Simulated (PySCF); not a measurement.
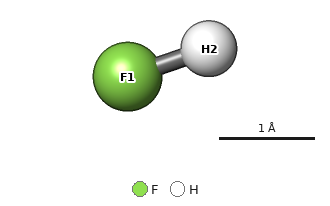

Fig. 1: The structure as given in the input (ball-and-stick view, seen at an oblique angle; atoms are numbered from 1 in the order of the input). Bond lengths as drawn: F–H 0.92 Å.

# HF: geometry relaxation

System: HF.
Method: RKS PBE0-D4/def2-TZVP, density fitting (PySCF 2.14.0).

### What the program printed
```
relax step 1: E = -2731.803775 eV, largest force component 0.0929 eV/A
relax step 2: E = -2731.803862 eV, largest force component 0.0089 eV/A
relax step 3: E = -2731.803863 eV, largest force component 0.0001 eV/A
```

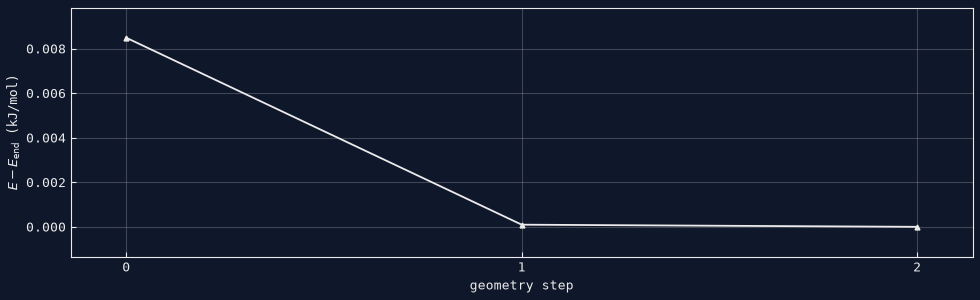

Fig. 2: Progress of the relaxation, step by step (the first geometry is step 0 here and step 1 in the log). The energy falls by 0.01 kJ/mol in 2 geometry steps. The largest force component goes from 0.093 to 0.00012 eV/Å. No atom moves by more than 0.005 Å after the best rigid fit.

```
Total energy -2731.803863 eV, <S^2> 0.0000
```

### Trajectory as extended XYZ (Å, eV, eV/Å), 3 frames, from step=1 to step=3
```
2
Properties=species:S:1:pos:R:3:forces:R:3 step=1 energy=-2731.80377
F     0.8696    0.0798    1.4208    0.0387   0.0929   0.0210
H     1.2179    0.9123    1.6089   -0.0389  -0.0929  -0.0210
2
Properties=species:S:1:pos:R:3:forces:R:3 step=2 energy=-2731.80386
F     0.8691    0.0805    1.4213   -0.0039  -0.0089  -0.0020
H     1.2167    0.9112    1.6089    0.0037   0.0089   0.0020
2
Properties=species:S:1:pos:R:3:forces:R:3 step=3 energy=-2731.80386
F     0.8683    0.0802    1.4215   -0.0001   0.0000   0.0000
H     1.2161    0.9111    1.6091    0.0000   0.0000   0.0000
```

This output came from the following input.

### Input file
```python
import json, numpy as np
from pyscf import gto, scf, dft, mp, cc
EV, BOHR = 27.211386245988, 0.529177210903
mol = gto.M(atom="""
F 0.869637 0.079819 1.420815
H 1.217854 0.912272 1.608876
""", basis="def2-tzvp", charge=0, spin=0, max_memory=7225, verbose=0)
def mean_field(mol, dm=None):
    mf = dft.RKS(mol, xc="pbe0").density_fit()
    mf.conv_tol = 1e-9; mf.grids.level = 4
    mf.kernel(dm0=dm)
    if not mf.converged: mf = mf.newton().run(mf.mo_coeff, mf.mo_occ)
    assert mf.converged
    return mf
def d4(mol):
    from pyscf.dispersion.dftd4 import DFTD4Dispersion
    real = gto.M(atom=[(mol.atom_pure_symbol(i), mol.atom_coord(i)) for i in range(2)], unit='B', charge=mol.charge, spin=None, basis='def2-svp', verbose=0)
    r = DFTD4Dispersion(real, xc="pbe0", atm=True).get_dispersion(grad=True); return r["energy"], r["gradient"]
def energy_and_gradient(mol, dm=None):
    mf = mean_field(mol, dm); e, g = d4(mol)
    return mf, (mf.e_tot + e) * EV, (mf.nuc_grad_method().kernel()[:2] + g) * EV / BOHR
out = {}
# rational-function steps on a BFGS-updated Hessian; the first Hessian (eV/A^2) comes from GFN2-xTB
H = np.load("h0.npy"); x = mol.atom_coords(unit="A").ravel(); dm = old = None; trust = 0.2; steps = []
for it in range(90):
    mol.set_geom_(x.reshape(-1, 3), unit="A"); mf, e, g = energy_and_gradient(mol, dm); g = g.ravel(); dm = mf.make_rdm1()
    print(f"relax step {it + 1}: E = {e:.6f} eV, largest force component {abs(g).max():.4f} eV/A", flush=True); steps.append([e, x.reshape(-1, 3).tolist(), (-g).reshape(-1, 3).tolist()])
    if abs(g).max() < 0.008: out['converged'] = True; break
    if old is not None:
        s, z = x - old[0], g - old[1]
        if s @ z > 1e-8: H = H + np.outer(z, z) / (s @ z) - np.outer(H @ s, H @ s) / (s @ H @ s)
        trust = max(0.03, trust / 2) if e > old[2] + 1e-4 else min(0.35, trust * 1.3)
    w, V = np.linalg.eigh(H); w = np.maximum(abs(w), 0.08); f = V.T @ g; M = np.diag(np.append(w, 0.0)); M[-1, :-1] = M[:-1, -1] = f
    dx = V @ (-f / (w - np.linalg.eigvalsh(M)[0])); big = np.linalg.norm(dx.reshape(-1, 3), axis=1).max(); dx *= min(1, trust / big)
    old = (x, g, e); x = x + dx
out.update(energy=e, forces=steps[-1][2], positions=steps[-1][1], steps=steps)
out['s2'] = mf.spin_square()[0]; out['nelec'] = mol.nelec
print(f"Total energy {out['energy']:.6f} eV, <S^2> {out['s2']:.4f}")
json.dump(out, open("out.json", "w"), default=float)
```

Run as:
```bash
OMP_NUM_THREADS=4 python run.py
```

### Results in brief

| quantity | value |
| --- | --- |
| outcome | converged |
| total energy | −2731.8039 eV |
| largest force (length of the vector) at the end | under 0.001 eV/Å |
| hardware | 4 threads of AMD EPYC, 23 GiB of memory available, shared host |
| wall time | 1.7 s (CPU time 4.2 s) |
| peak memory | 0.32 GiB |
